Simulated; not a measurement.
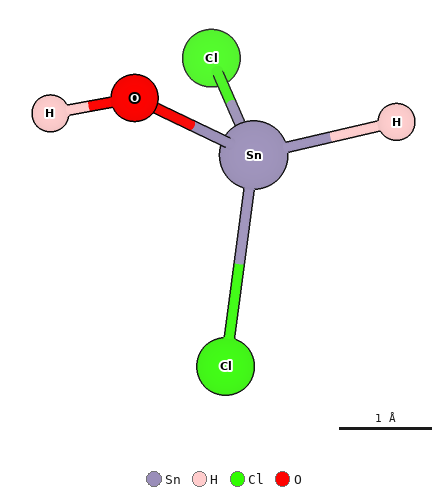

Figure 1. The structure as given in the input (ball-and-stick view, seen at a tilt). Sticks mark near contacts. Bond lengths as drawn: Cl–Sn 2.36 Å, H–O 0.97 Å, H–Sn 1.70 Å and O–Sn 1.98 Å.

**Molecular dynamics of SnH2Cl2O (part 1 of 5)**

- system: SnH2Cl2O
- method: RKS B3LYP/def2-SVP

It belongs to a series of runs on one base structure; here: dynamics from the start.

The input
```yaml
crystal:
  periodic: [false, false, false]
  atoms:
    - { symbol: Sn, position_ang: [0.004674, 0.00474, 0.244125] }
    - { symbol: H, position_ang: [0.305044, 0.231502, 1.905049] }
    - { symbol: Cl, position_ang: [1.995531, -0.123066, -1.012233] }
    - { symbol: Cl, position_ang: [-1.264354, 1.763223, -0.68086] }
    - { symbol: O, position_ang: [-0.995383, -1.68592, 0.034483] }
    - { symbol: H, position_ang: [-1.209012, -1.888278, -0.888564] }
basis:
  gaussian: { orbitals: def2-SVP }
hamiltonian:
  xc: b3lyp
md:
  timestep: 0.5
  n_steps: 250
  ensemble: nvt_langevin
  temperature: 500.0
  initial_velocities: maxwell_boltzmann
  seed: 360102
  friction: 0.02
```

Machine: 2 threads of Arm Neoverse V1, 24 GiB of memory available, shared host.

Launch command:
```bash
dft run input.yaml --threads 2 --pin off --max-ram 3072MiB --backend cpu --events-out ev --progress --plain --runs-dir out
```

Log
```
Engine: dft, aarch64-unknown-linux-gnu
Functional definition: B3LYP
  parameter a0 = 0.2
  parameter ax = 0.72
  parameter ac = 0.81
  exchange = (1 - a0 - ax)*slater_x + ax*b88_x + a0*exact_x
  correlation = (1 - ac)*vwn_rpa_c + ac*lyp_c
954 factors; integrals over basis functions are off by at most 3.2e-4 eV
mean field evaluation 1: about -32946.0623 eV, gradient 5.5e1 eV
mean field evaluation 2: about -32905.7256 eV, gradient 1.4e2 eV
mean field evaluation 4: about -32951.6835 eV, gradient 9.8e0 eV
mean field evaluation 8: about -32951.9572 eV, gradient 4.2e-1 eV
mean field evaluation 16: about -32951.9577 eV, gradient 2.6e-5 eV
mean field -32951.95771160 eV, -1210.9621102622 hartree, gradient 2.6e-5 eV, S^2 0.000000; 0 other end points of the search recorded, 0 dependent functions left out
the calculation of the forces begins
reference -32951.95795201 eV, -1210.9621190972 hartree; 33, 33 occupied and 53, 53 virtual orbitals, 954 factors
md step     0: t =     0.00 fs  T =   416.7 K  F+E_penalty+E_count = -32951.95771160 eV  E_kin = 0.323150 eV  (27 SCF iters)
these checks for a lower state are left out or cut short: starts, cluster_reference, orbital_swaps, neighbouring_geometries, increment
954 factors; integrals over basis functions are off by at most 3.2e-4 eV
mean field -32951.95711128 eV, -1210.9620882009 hartree, gradient 1.1e-5 eV, S^2 0.000000; 0 other end points of the search recorded, 0 dependent functions left out
the calculation of the forces begins
reference -32951.95735189 eV, -1210.9620970432 hartree; 33, 33 occupied and 53, 53 virtual orbitals, 954 factors
md step     1: t =     0.50 fs  T =   407.3 K  F+E_penalty+E_count = -32951.95711128 eV  E_kin = 0.315904 eV  (32 SCF iters)
[... from here on the SCF iterations and repeated set-up lines of each step are left out, up to the last step ...]
md step     2: t =     1.00 fs  T =   392.2 K  F+E_penalty+E_count = -32951.95491631 eV  E_kin = 0.304143 eV  (32 SCF iters)
md step     3: t =     1.50 fs  T =   364.1 K  F+E_penalty+E_count = -32951.95195375 eV  E_kin = 0.282405 eV  (32 SCF iters)
md step     4: t =     2.00 fs  T =   358.2 K  F+E_penalty+E_count = -32951.94867651 eV  E_kin = 0.277792 eV  (32 SCF iters)
md step     5: t =     2.50 fs  T =   366.4 K  F+E_penalty+E_count = -32951.94511354 eV  E_kin = 0.284196 eV  (32 SCF iters)
md step     6: t =     3.00 fs  T =   363.8 K  F+E_penalty+E_count = -32951.94184098 eV  E_kin = 0.282174 eV  (32 SCF iters)
md step     7: t =     3.50 fs  T =   326.8 K  F+E_penalty+E_count = -32951.93844273 eV  E_kin = 0.253419 eV  (32 SCF iters)
md step     8: t =     4.00 fs  T =   341.2 K  F+E_penalty+E_count = -32951.93253266 eV  E_kin = 0.264639 eV  (32 SCF iters)
md step     9: t =     4.50 fs  T =   352.0 K  F+E_penalty+E_count = -32951.92375751 eV  E_kin = 0.273022 eV  (32 SCF iters)
md step    10: t =     5.00 fs  T =   382.6 K  F+E_penalty+E_count = -32951.91338407 eV  E_kin = 0.296755 eV  (32 SCF iters)
md step    11: t =     5.50 fs  T =   410.4 K  F+E_penalty+E_count = -32951.90276492 eV  E_kin = 0.318309 eV  (32 SCF iters)
md step    12: t =     6.00 fs  T =   346.0 K  F+E_penalty+E_count = -32951.89443538 eV  E_kin = 0.268353 eV  (32 SCF iters)
md step    13: t =     6.50 fs  T =   339.0 K  F+E_penalty+E_count = -32951.88858980 eV  E_kin = 0.262927 eV  (31 SCF iters)
md step    14: t =     7.00 fs  T =   357.2 K  F+E_penalty+E_count = -32951.88271802 eV  E_kin = 0.277031 eV  (32 SCF iters)
md step    15: t =     7.50 fs  T =   348.3 K  F+E_penalty+E_count = -32951.87430223 eV  E_kin = 0.270145 eV  (32 SCF iters)
md step    16: t =     8.00 fs  T =   339.3 K  F+E_penalty+E_count = -32951.86072804 eV  E_kin = 0.263120 eV  (32 SCF iters)
md step    17: t =     8.50 fs  T =   385.8 K  F+E_penalty+E_count = -32951.84196880 eV  E_kin = 0.299202 eV  (28 SCF iters)
md step    18: t =     9.00 fs  T =   362.9 K  F+E_penalty+E_count = -32951.82107076 eV  E_kin = 0.281418 eV  (32 SCF iters)
md step    19: t =     9.50 fs  T =   330.5 K  F+E_penalty+E_count = -32951.80249295 eV  E_kin = 0.256314 eV  (32 SCF iters)
md step    20: t =    10.00 fs  T =   314.0 K  F+E_penalty+E_count = -32951.78861638 eV  E_kin = 0.243548 eV  (32 SCF iters)
md step    21: t =    10.50 fs  T =   342.1 K  F+E_penalty+E_count = -32951.78333226 eV  E_kin = 0.265308 eV  (32 SCF iters)
md step    22: t =    11.00 fs  T =   358.0 K  F+E_penalty+E_count = -32951.78392323 eV  E_kin = 0.277636 eV  (32 SCF iters)
md step    23: t =    11.50 fs  T =   362.1 K  F+E_penalty+E_count = -32951.78214785 eV  E_kin = 0.280812 eV  (32 SCF iters)
md step    24: t =    12.00 fs  T =   373.4 K  F+E_penalty+E_count = -32951.77330197 eV  E_kin = 0.289631 eV  (32 SCF iters)
md step    25: t =    12.50 fs  T =   333.4 K  F+E_penalty+E_count = -32951.75487336 eV  E_kin = 0.258533 eV  (31 SCF iters)
md step    26: t =    13.00 fs  T =   279.2 K  F+E_penalty+E_count = -32951.73160995 eV  E_kin = 0.216552 eV  (32 SCF iters)
md step    27: t =    13.50 fs  T =   238.2 K  F+E_penalty+E_count = -32951.71070872 eV  E_kin = 0.184745 eV  (32 SCF iters)
md step    28: t =    14.00 fs  T =   199.7 K  F+E_penalty+E_count = -32951.69697060 eV  E_kin = 0.154909 eV  (32 SCF iters)
md step    29: t =    14.50 fs  T =   210.0 K  F+E_penalty+E_count = -32951.69308313 eV  E_kin = 0.162892 eV  (24 SCF iters)
md step    30: t =    15.00 fs  T =   188.7 K  F+E_penalty+E_count = -32951.69539813 eV  E_kin = 0.146361 eV  (32 SCF iters)
md step    31: t =    15.50 fs  T =   188.6 K  F+E_penalty+E_count = -32951.70057197 eV  E_kin = 0.146306 eV  (32 SCF iters)
md step    32: t =    16.00 fs  T =   200.8 K  F+E_penalty+E_count = -32951.70693390 eV  E_kin = 0.155722 eV  (32 SCF iters)
md step    33: t =    16.50 fs  T =   207.5 K  F+E_penalty+E_count = -32951.70900945 eV  E_kin = 0.160898 eV  (32 SCF iters)
md step    34: t =    17.00 fs  T =   226.8 K  F+E_penalty+E_count = -32951.70316253 eV  E_kin = 0.175913 eV  (32 SCF iters)
md step    35: t =    17.50 fs  T =   217.8 K  F+E_penalty+E_count = -32951.69173175 eV  E_kin = 0.168886 eV  (28 SCF iters)
md step    36: t =    18.00 fs  T =   217.0 K  F+E_penalty+E_count = -32951.68112284 eV  E_kin = 0.168295 eV  (32 SCF iters)
md step    37: t =    18.50 fs  T =   247.6 K  F+E_penalty+E_count = -32951.67546216 eV  E_kin = 0.192065 eV  (32 SCF iters)
md step    38: t =    19.00 fs  T =   244.6 K  F+E_penalty+E_count = -32951.67606513 eV  E_kin = 0.189736 eV  (32 SCF iters)
md step    39: t =    19.50 fs  T =   262.9 K  F+E_penalty+E_count = -32951.68747603 eV  E_kin = 0.203874 eV  (32 SCF iters)
md step    40: t =    20.00 fs  T =   326.9 K  F+E_penalty+E_count = -32951.70531440 eV  E_kin = 0.253551 eV  (32 SCF iters)
md step    41: t =    20.50 fs  T =   368.4 K  F+E_penalty+E_count = -32951.72173907 eV  E_kin = 0.285687 eV  (32 SCF iters)
md step    42: t =    21.00 fs  T =   360.8 K  F+E_penalty+E_count = -32951.73043477 eV  E_kin = 0.279831 eV  (32 SCF iters)
md step    43: t =    21.50 fs  T =   348.3 K  F+E_penalty+E_count = -32951.72746899 eV  E_kin = 0.270146 eV  (31 SCF iters)
md step    44: t =    22.00 fs  T =   378.3 K  F+E_penalty+E_count = -32951.71886223 eV  E_kin = 0.293415 eV  (31 SCF iters)
md step    45: t =    22.50 fs  T =   405.5 K  F+E_penalty+E_count = -32951.71347041 eV  E_kin = 0.314492 eV  (32 SCF iters)
md step    46: t =    23.00 fs  T =   367.0 K  F+E_penalty+E_count = -32951.71751988 eV  E_kin = 0.284659 eV  (32 SCF iters)
md step    47: t =    23.50 fs  T =   349.6 K  F+E_penalty+E_count = -32951.73299365 eV  E_kin = 0.271153 eV  (25 SCF iters)
md step    48: t =    24.00 fs  T =   435.9 K  F+E_penalty+E_count = -32951.75759780 eV  E_kin = 0.338083 eV  (31 SCF iters)
md step    49: t =    24.50 fs  T =   462.9 K  F+E_penalty+E_count = -32951.78631809 eV  E_kin = 0.359016 eV  (32 SCF iters)
md step    50: t =    25.00 fs  T =   465.5 K  F+E_penalty+E_count = -32951.80971618 eV  E_kin = 0.361034 eV  (32 SCF iters)
md step    51: t =    25.50 fs  T =   499.5 K  F+E_penalty+E_count = -32951.81903845 eV  E_kin = 0.387389 eV  (32 SCF iters)
md step    52: t =    26.00 fs  T =   484.6 K  F+E_penalty+E_count = -32951.81428781 eV  E_kin = 0.375861 eV  (32 SCF iters)
md step    53: t =    26.50 fs  T =   452.2 K  F+E_penalty+E_count = -32951.80070518 eV  E_kin = 0.350724 eV  (28 SCF iters)
md step    54: t =    27.00 fs  T =   399.6 K  F+E_penalty+E_count = -32951.78576752 eV  E_kin = 0.309886 eV  (32 SCF iters)
md step    55: t =    27.50 fs  T =   419.7 K  F+E_penalty+E_count = -32951.77724185 eV  E_kin = 0.325505 eV  (32 SCF iters)
md step    56: t =    28.00 fs  T =   418.6 K  F+E_penalty+E_count = -32951.77849806 eV  E_kin = 0.324616 eV  (32 SCF iters)
md step    57: t =    28.50 fs  T =   452.0 K  F+E_penalty+E_count = -32951.79257492 eV  E_kin = 0.350564 eV  (32 SCF iters)
md step    58: t =    29.00 fs  T =   512.0 K  F+E_penalty+E_count = -32951.81438142 eV  E_kin = 0.397094 eV  (31 SCF iters)
md step    59: t =    29.50 fs  T =   475.6 K  F+E_penalty+E_count = -32951.83069740 eV  E_kin = 0.368845 eV  (31 SCF iters)
md step    60: t =    30.00 fs  T =   477.8 K  F+E_penalty+E_count = -32951.83311961 eV  E_kin = 0.370572 eV  (31 SCF iters)
md step    61: t =    30.50 fs  T =   511.2 K  F+E_penalty+E_count = -32951.81656721 eV  E_kin = 0.396466 eV  (31 SCF iters)
md step    62: t =    31.00 fs  T =   441.2 K  F+E_penalty+E_count = -32951.78313649 eV  E_kin = 0.342206 eV  (28 SCF iters)
md step    63: t =    31.50 fs  T =   364.5 K  F+E_penalty+E_count = -32951.74722943 eV  E_kin = 0.282669 eV  (27 SCF iters)
md step    64: t =    32.00 fs  T =   305.6 K  F+E_penalty+E_count = -32951.72957942 eV  E_kin = 0.236993 eV  (28 SCF iters)
md step    65: t =    32.50 fs  T =   310.0 K  F+E_penalty+E_count = -32951.74105063 eV  E_kin = 0.240438 eV  (28 SCF iters)
md step    66: t =    33.00 fs  T =   423.5 K  F+E_penalty+E_count = -32951.77703678 eV  E_kin = 0.328445 eV  (29 SCF iters)
md step    67: t =    33.50 fs  T =   513.2 K  F+E_penalty+E_count = -32951.81225938 eV  E_kin = 0.397991 eV  (28 SCF iters)
md step    68: t =    34.00 fs  T =   536.8 K  F+E_penalty+E_count = -32951.82540008 eV  E_kin = 0.416297 eV  (27 SCF iters)
md step    69: t =    34.50 fs  T =   567.5 K  F+E_penalty+E_count = -32951.81616137 eV  E_kin = 0.440169 eV  (31 SCF iters)
md step    70: t =    35.00 fs  T =   516.5 K  F+E_penalty+E_count = -32951.79156777 eV  E_kin = 0.400540 eV  (31 SCF iters)
md step    71: t =    35.50 fs  T =   469.2 K  F+E_penalty+E_count = -32951.76214586 eV  E_kin = 0.363874 eV  (31 SCF iters)
md step    72: t =    36.00 fs  T =   400.4 K  F+E_penalty+E_count = -32951.73614443 eV  E_kin = 0.310519 eV  (28 SCF iters)
md step    73: t =    36.50 fs  T =   361.8 K  F+E_penalty+E_count = -32951.72340286 eV  E_kin = 0.280570 eV  (31 SCF iters)
md step    74: t =    37.00 fs  T =   425.4 K  F+E_penalty+E_count = -32951.73490634 eV  E_kin = 0.329896 eV  (32 SCF iters)
md step    75: t =    37.50 fs  T =   455.7 K  F+E_penalty+E_count = -32951.76016453 eV  E_kin = 0.353434 eV  (30 SCF iters)
md step    76: t =    38.00 fs  T =   476.9 K  F+E_penalty+E_count = -32951.78124225 eV  E_kin = 0.369828 eV  (28 SCF iters)
md step    77: t =    38.50 fs  T =   456.8 K  F+E_penalty+E_count = -32951.78934685 eV  E_kin = 0.354268 eV  (27 SCF iters)
md step    78: t =    39.00 fs  T =   391.1 K  F+E_penalty+E_count = -32951.77960559 eV  E_kin = 0.303340 eV  (28 SCF iters)
md step    79: t =    39.50 fs  T =   341.0 K  F+E_penalty+E_count = -32951.75185261 eV  E_kin = 0.264456 eV  (27 SCF iters)
md step    80: t =    40.00 fs  T =   335.9 K  F+E_penalty+E_count = -32951.71691008 eV  E_kin = 0.260533 eV  (27 SCF iters)
md step    81: t =    40.50 fs  T =   339.4 K  F+E_penalty+E_count = -32951.69518392 eV  E_kin = 0.263228 eV  (28 SCF iters)
md step    82: t =    41.00 fs  T =   376.3 K  F+E_penalty+E_count = -32951.69419012 eV  E_kin = 0.291854 eV  (28 SCF iters)
md step    83: t =    41.50 fs  T =   426.6 K  F+E_penalty+E_count = -32951.71047434 eV  E_kin = 0.330832 eV  (27 SCF iters)
md step    84: t =    42.00 fs  T =   432.0 K  F+E_penalty+E_count = -32951.73065206 eV  E_kin = 0.335056 eV  (27 SCF iters)
md step    85: t =    42.50 fs  T =   456.5 K  F+E_penalty+E_count = -32951.73933041 eV  E_kin = 0.354040 eV  (27 SCF iters)
md step    86: t =    43.00 fs  T =   421.6 K  F+E_penalty+E_count = -32951.73082027 eV  E_kin = 0.327003 eV  (27 SCF iters)
md step    87: t =    43.50 fs  T =   384.9 K  F+E_penalty+E_count = -32951.70829960 eV  E_kin = 0.298476 eV  (28 SCF iters)
md step    88: t =    44.00 fs  T =   387.1 K  F+E_penalty+E_count = -32951.68379914 eV  E_kin = 0.300188 eV  (32 SCF iters)
md step    89: t =    44.50 fs  T =   364.1 K  F+E_penalty+E_count = -32951.66742412 eV  E_kin = 0.282381 eV  (32 SCF iters)
md step    90: t =    45.00 fs  T =   345.2 K  F+E_penalty+E_count = -32951.65868703 eV  E_kin = 0.267748 eV  (32 SCF iters)
md step    91: t =    45.50 fs  T =   329.3 K  F+E_penalty+E_count = -32951.65643101 eV  E_kin = 0.255412 eV  (32 SCF iters)
md step    92: t =    46.00 fs  T =   331.7 K  F+E_penalty+E_count = -32951.65713155 eV  E_kin = 0.257247 eV  (29 SCF iters)
md step    93: t =    46.50 fs  T =   299.5 K  F+E_penalty+E_count = -32951.65748202 eV  E_kin = 0.232253 eV  (32 SCF iters)
md step    94: t =    47.00 fs  T =   282.0 K  F+E_penalty+E_count = -32951.65763516 eV  E_kin = 0.218717 eV  (31 SCF iters)
md step    95: t =    47.50 fs  T =   290.2 K  F+E_penalty+E_count = -32951.65429366 eV  E_kin = 0.225093 eV  (31 SCF iters)
md step    96: t =    48.00 fs  T =   270.2 K  F+E_penalty+E_count = -32951.64419125 eV  E_kin = 0.209594 eV  (28 SCF iters)
md step    97: t =    48.50 fs  T =   291.9 K  F+E_penalty+E_count = -32951.62750611 eV  E_kin = 0.226357 eV  (28 SCF iters)
md step    98: t =    49.00 fs  T =   320.9 K  F+E_penalty+E_count = -32951.60965155 eV  E_kin = 0.248886 eV  (28 SCF iters)
md step    99: t =    49.50 fs  T =   292.6 K  F+E_penalty+E_count = -32951.60166910 eV  E_kin = 0.226909 eV  (28 SCF iters)
md step   100: t =    50.00 fs  T =   336.9 K  F+E_penalty+E_count = -32951.60559426 eV  E_kin = 0.261280 eV  (28 SCF iters)
md step   101: t =    50.50 fs  T =   372.2 K  F+E_penalty+E_count = -32951.61781188 eV  E_kin = 0.288693 eV  (28 SCF iters)
md step   102: t =    51.00 fs  T =   404.3 K  F+E_penalty+E_count = -32951.63039655 eV  E_kin = 0.313563 eV  (27 SCF iters)
md step   103: t =    51.50 fs  T =   349.8 K  F+E_penalty+E_count = -32951.63716174 eV  E_kin = 0.271269 eV  (31 SCF iters)
md step   104: t =    52.00 fs  T =   328.9 K  F+E_penalty+E_count = -32951.63837108 eV  E_kin = 0.255064 eV  (31 SCF iters)
md step   105: t =    52.50 fs  T =   325.6 K  F+E_penalty+E_count = -32951.63731204 eV  E_kin = 0.252550 eV  (32 SCF iters)
md step   106: t =    53.00 fs  T =   395.5 K  F+E_penalty+E_count = -32951.63673939 eV  E_kin = 0.306730 eV  (32 SCF iters)
md step   107: t =    53.50 fs  T =   385.3 K  F+E_penalty+E_count = -32951.63813866 eV  E_kin = 0.298837 eV  (32 SCF iters)
md step   108: t =    54.00 fs  T =   344.2 K  F+E_penalty+E_count = -32951.64130456 eV  E_kin = 0.266982 eV  (32 SCF iters)
md step   109: t =    54.50 fs  T =   326.7 K  F+E_penalty+E_count = -32951.64399233 eV  E_kin = 0.253400 eV  (32 SCF iters)
md step   110: t =    55.00 fs  T =   350.1 K  F+E_penalty+E_count = -32951.64687318 eV  E_kin = 0.271496 eV  (32 SCF iters)
md step   111: t =    55.50 fs  T =   384.9 K  F+E_penalty+E_count = -32951.65077780 eV  E_kin = 0.298550 eV  (32 SCF iters)
md step   112: t =    56.00 fs  T =   388.0 K  F+E_penalty+E_count = -32951.65409885 eV  E_kin = 0.300913 eV  (29 SCF iters)
md step   113: t =    56.50 fs  T =   406.3 K  F+E_penalty+E_count = -32951.65633705 eV  E_kin = 0.315125 eV  (32 SCF iters)
md step   114: t =    57.00 fs  T =   408.6 K  F+E_penalty+E_count = -32951.65599701 eV  E_kin = 0.316859 eV  (32 SCF iters)
md step   115: t =    57.50 fs  T =   376.4 K  F+E_penalty+E_count = -32951.65167199 eV  E_kin = 0.291959 eV  (32 SCF iters)
md step   116: t =    58.00 fs  T =   377.7 K  F+E_penalty+E_count = -32951.64702994 eV  E_kin = 0.292944 eV  (29 SCF iters)
md step   117: t =    58.50 fs  T =   400.3 K  F+E_penalty+E_count = -32951.64983217 eV  E_kin = 0.310442 eV  (29 SCF iters)
md step   118: t =    59.00 fs  T =   412.8 K  F+E_penalty+E_count = -32951.66252379 eV  E_kin = 0.320166 eV  (29 SCF iters)
md step   119: t =    59.50 fs  T =   483.4 K  F+E_penalty+E_count = -32951.68525932 eV  E_kin = 0.374874 eV  (28 SCF iters)
md step   120: t =    60.00 fs  T =   515.8 K  F+E_penalty+E_count = -32951.71140364 eV  E_kin = 0.400027 eV  (32 SCF iters)
md step   121: t =    60.50 fs  T =   544.4 K  F+E_penalty+E_count = -32951.73149667 eV  E_kin = 0.422195 eV  (32 SCF iters)
md step   122: t =    61.00 fs  T =   574.3 K  F+E_penalty+E_count = -32951.74067193 eV  E_kin = 0.445433 eV  (32 SCF iters)
md step   123: t =    61.50 fs  T =   627.9 K  F+E_penalty+E_count = -32951.73441020 eV  E_kin = 0.486973 eV  (32 SCF iters)
md step   124: t =    62.00 fs  T =   586.2 K  F+E_penalty+E_count = -32951.71611777 eV  E_kin = 0.454608 eV  (32 SCF iters)
md step   125: t =    62.50 fs  T =   570.2 K  F+E_penalty+E_count = -32951.69573219 eV  E_kin = 0.442229 eV  (32 SCF iters)
md step   126: t =    63.00 fs  T =   536.3 K  F+E_penalty+E_count = -32951.67870478 eV  E_kin = 0.415929 eV  (32 SCF iters)
md step   127: t =    63.50 fs  T =   547.7 K  F+E_penalty+E_count = -32951.66750230 eV  E_kin = 0.424799 eV  (32 SCF iters)
md step   128: t =    64.00 fs  T =   520.0 K  F+E_penalty+E_count = -32951.66373681 eV  E_kin = 0.403272 eV  (32 SCF iters)
md step   129: t =    64.50 fs  T =   507.2 K  F+E_penalty+E_count = -32951.66337234 eV  E_kin = 0.393346 eV  (32 SCF iters)
md step   130: t =    65.00 fs  T =   460.8 K  F+E_penalty+E_count = -32951.66115037 eV  E_kin = 0.357347 eV  (32 SCF iters)
md step   131: t =    65.50 fs  T =   451.5 K  F+E_penalty+E_count = -32951.65551884 eV  E_kin = 0.350188 eV  (28 SCF iters)
md step   132: t =    66.00 fs  T =   491.2 K  F+E_penalty+E_count = -32951.64228987 eV  E_kin = 0.380966 eV  (31 SCF iters)
md step   133: t =    66.50 fs  T =   456.0 K  F+E_penalty+E_count = -32951.61924105 eV  E_kin = 0.353633 eV  (31 SCF iters)
md step   134: t =    67.00 fs  T =   391.1 K  F+E_penalty+E_count = -32951.59275407 eV  E_kin = 0.303359 eV  (32 SCF iters)
md step   135: t =    67.50 fs  T =   371.7 K  F+E_penalty+E_count = -32951.57897657 eV  E_kin = 0.288261 eV  (32 SCF iters)
md step   136: t =    68.00 fs  T =   366.3 K  F+E_penalty+E_count = -32951.58218903 eV  E_kin = 0.284092 eV  (32 SCF iters)
md step   137: t =    68.50 fs  T =   435.4 K  F+E_penalty+E_count = -32951.59876126 eV  E_kin = 0.337713 eV  (32 SCF iters)
md step   138: t =    69.00 fs  T =   453.6 K  F+E_penalty+E_count = -32951.61642563 eV  E_kin = 0.351829 eV  (31 SCF iters)
md step   139: t =    69.50 fs  T =   413.3 K  F+E_penalty+E_count = -32951.62525692 eV  E_kin = 0.320568 eV  (31 SCF iters)
md step   140: t =    70.00 fs  T =   430.2 K  F+E_penalty+E_count = -32951.62573878 eV  E_kin = 0.333676 eV  (31 SCF iters)
md step   141: t =    70.50 fs  T =   512.1 K  F+E_penalty+E_count = -32951.61692580 eV  E_kin = 0.397162 eV  (31 SCF iters)
md step   142: t =    71.00 fs  T =   471.5 K  F+E_penalty+E_count = -32951.60502854 eV  E_kin = 0.365641 eV  (31 SCF iters)
```

Cost: the B3LYP/def2-SVP dynamics run behind this (6 atoms in its input) needed 9.2 min of wall time on 2 threads of Arm Neoverse V1. The machine was shared with other jobs. The program was a development build.
